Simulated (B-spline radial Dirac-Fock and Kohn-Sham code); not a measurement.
Neutral Lr, M4 (3d3/2) edge at 5188.4 eV (a computed orbital energy). The calculation used first Born approximation, a Dirac–Hartree–Slater potential with a Latter tail, continuum alone (no white lines) (a B-spline radial code).

Predict the main features of the following plot. The generalised oscillator strength of one subshell against momentum transfer and energy above the edge (a Bethe surface; one row an energy, not to scale).

At 250 eV above the edge the optical limit (small q) is 1.00 keV⁻¹; the strength is flat at small q (the dipole region) and has dropped to half near q ≈ 13 bohr⁻¹. At 20 eV above the edge the optical limit is 0.817 keV⁻¹.

The result:

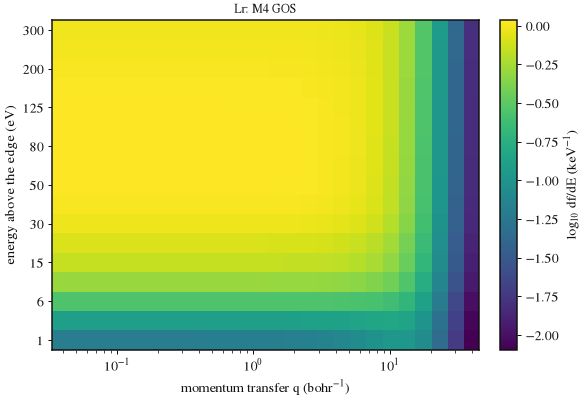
